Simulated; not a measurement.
# Electron bands of Sb₂Se₃ quintuple layer monolayer

Sb₂Se₃ quintuple layer monolayer, a = 4.007 Å in the plane. These bands were taken from a PBE calculation by the program (a plane-wave cutoff of 420 eV and 12 × 12 × 1 k-points). Zero is the top of the valence band.

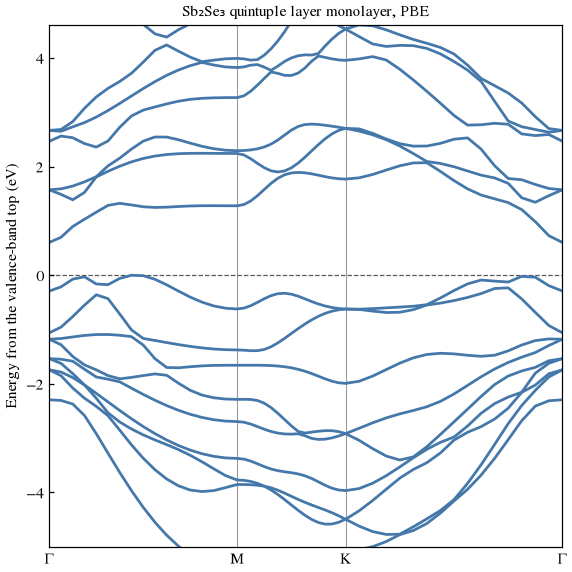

Along this path the valence-band top lies between Γ and M (about 44 % of the way from Γ) and the conduction-band bottom at Γ. The gap between them is 0.60 eV and indirect; the smallest vertical gap is 0.90 eV, at Γ. Spin–orbit coupling is left out.

| point | highest filled (eV) | lowest empty (eV) | difference (eV) |
| --- | --- | --- | --- |
| Γ | −0.29 | 0.60 | 0.90 |
| M | −0.62 | 1.28 | 1.90 |
| K | −0.62 | 1.77 | 2.39 |

Cost of the run (SCF, bands and DOS, PBE-D3(BJ), Sb2Se3, 5 atoms, k-mesh 12×12×1, cutoff 420 eV): 43 s of wall time on 2 threads of Arm Neoverse V1, shared host.
